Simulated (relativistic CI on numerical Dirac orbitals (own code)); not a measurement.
```
atom W  Z=74  charge=5  electrons=69
nucleus A=184  rms_radius_fm=5.3658
hamiltonian dirac-coulomb  breit=on  qed=on  c_scale=1
orbitals kli  potential=per-configuration
slater_scale 0.8
correlation none
mixing on
configurations
  [Xe] 4f14 5d
  [Kr] 4d10 4f14 5s2 5p5 5d2
end
absorption O2,3 T=300 lorentz=1 gauss=0.3
crystal_field D4h 10Dq=60100 Ds=-1210 Dt=-160
```

Multiplet model: relativistic Dirac–Coulomb–Breit theory, one configuration a step, Slater integrals scaled by 0.8, 300 K, Voigt broadening (Lorentzian 1 eV, Gaussian 0.3 eV full widths), computed with a radial Dirac CI code. Dichroism is for the ground state at zero temperature, magnetised by an exchange field of 10 meV on Sz.

The O₂,₃ X-ray absorption spectrum that results:

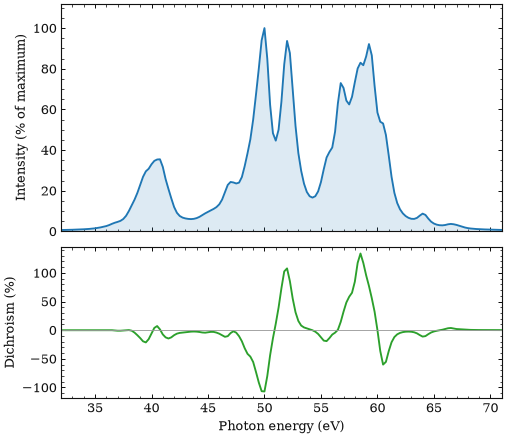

The main maxima lie at 40.6 eV (35), 47.1 eV (24), 49.9 eV (100), 52.0 eV (94), 56.8 eV (73), 58.5 eV (83), 59.3 eV (92) and 64.0 eV (9), heights in % of the largest; the centroid is at 52.7 eV. The ground state has S = 0.50. The circular dichroism (Δm = −1 less Δm = +1) is largest at 58.5 eV, 134 % of the isotropic maximum. The magnetised ground state has ⟨Lz⟩ = 0.38 and ⟨Sz⟩ = −0.35.

Known limits: free-ion energies, so absolute edge positions are off by a few eV from solids; core and valence shell share one n, so the strongest features autoionise and are far broader and can lie several eV off in experiment.
